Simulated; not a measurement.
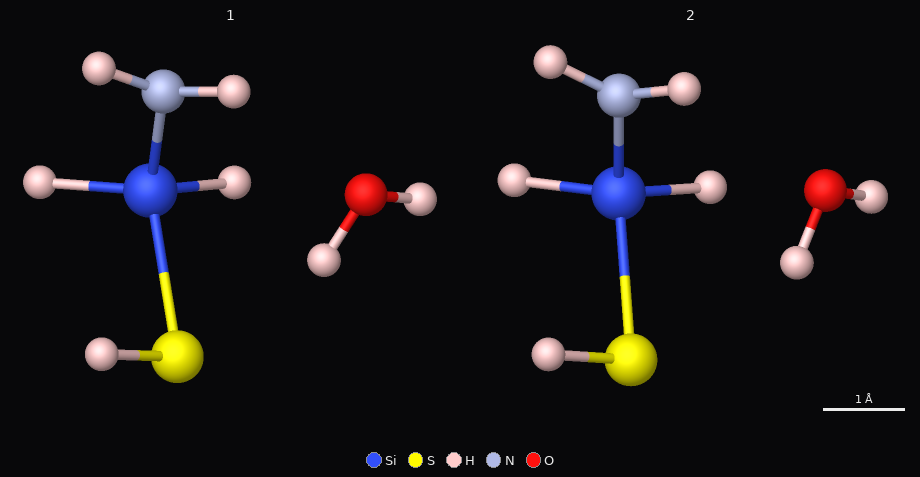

Two geometries of SiNH7SO, drawn at one scale. One is the start of a relaxation, the other its converged end. Style: ball-and-stick. Shown at a tilt.

Theory: RKS r2SCAN-D4/def2-SVP. (no spin polarisation; force threshold 0.03 eV/Å; at most 50 steps)

### Which geometry has the lower energy?

Structure 1 is the relaxed one. The run was meant to prepare an end point of a later path (reaction) calculation, from a guessed geometry; whether the relaxed structure still is that end point isn't judged here. The atom that moves furthest after the best rigid fit is an H atom (0.32 Å). Largest moves by element: H 0.32 Å, O 0.23 Å, Si 0.14 Å, N 0.14 Å, S 0.11 Å. Among the contacts that change: S–Si 2.169 → 2.195 Å, H–N 1.017 → 1.023 Å, H–O 0.971 → 0.975 Å. Among the angles between lasting bonds that change: Si–N–H 118.9° → 116.0°, H–Si–N 114.5° → 112.0°, H–N–H 115.3° → 112.8°. Over 10 accepted moves (11 points after the start) the energy falls by 0.80 kcal/mol. The largest force component goes from 0.24 to 0.021 eV/Å. The line search rejected the trial step at point 1 of the run, counted from 0.

Time and hardware: the r2SCAN-D4/def2-SVP relaxation behind this (11 atoms in its input) took 27 s on 2 threads of Intel Xeon Platinum 8488C (Sapphire Rapids), with a peak memory of 0.19 GiB. Launch command: `dft run input.yaml --threads 2 --pin off --max-ram 3072MiB --backend cpu --events-out ev --progress --plain --runs-dir out`. The host was shared, and the program was a development build.
